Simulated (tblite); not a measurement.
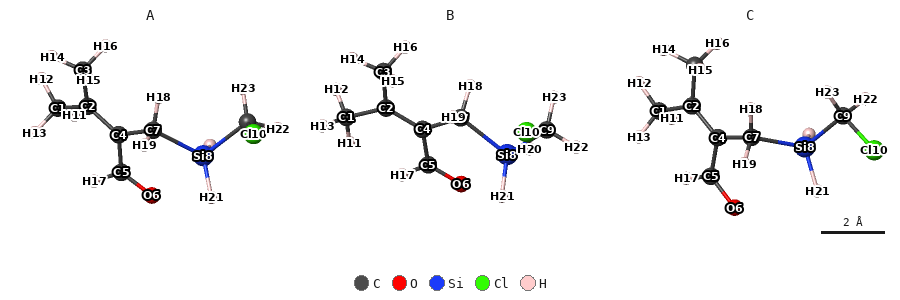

3 geometries from one relaxation of C7H13ClOSi, in shuffled order. A ball-and-stick model, seen at a tilt.

Method: tblite 0.8.0, GFN2-xTB geometry optimisation, gas phase. 

Question: Order the frames from highest to lowest energy.

Answer: C, A, B. They are steps 0, 86, 197, at +20.6 kcal/mol, +2.22 kcal/mol relative to the last. The energy falls by 20.6 kcal/mol in 197 geometry steps. Cl10 moves most after the best rigid fit: 1.81 Å. By element the largest moves are Cl 1.81 Å, H 1.77 Å, O 1.35 Å, C 0.88 Å, Si 0.28 Å. Near-neighbour distances that change, for instance: O6–Si8 3.089 → 2.285 Å, Si8–C9 1.861 → 1.935 Å, C7–Si8 1.862 → 1.913 Å, C9–H23 1.138 → 1.087 Å. Among the angles between lasting bonds that change: H20–Si8–H21 107.8° → 120.7°, C7–Si8–C9 108.3° → 100.0°, C2–C4–C5 116.6° → 123.7°. Among other motions, groups turn about C4–C7 by about 65°, C1–C2 by about 55°, Si8–C9 by about 50°.

Time and hardware: the GFN2-xTB geometry optimisation behind this (23 atoms in its input) needed 4.2 s on one thread of Arm Neoverse N1, with a peak memory of 0.18 GiB. The host was shared, so the time is rough.
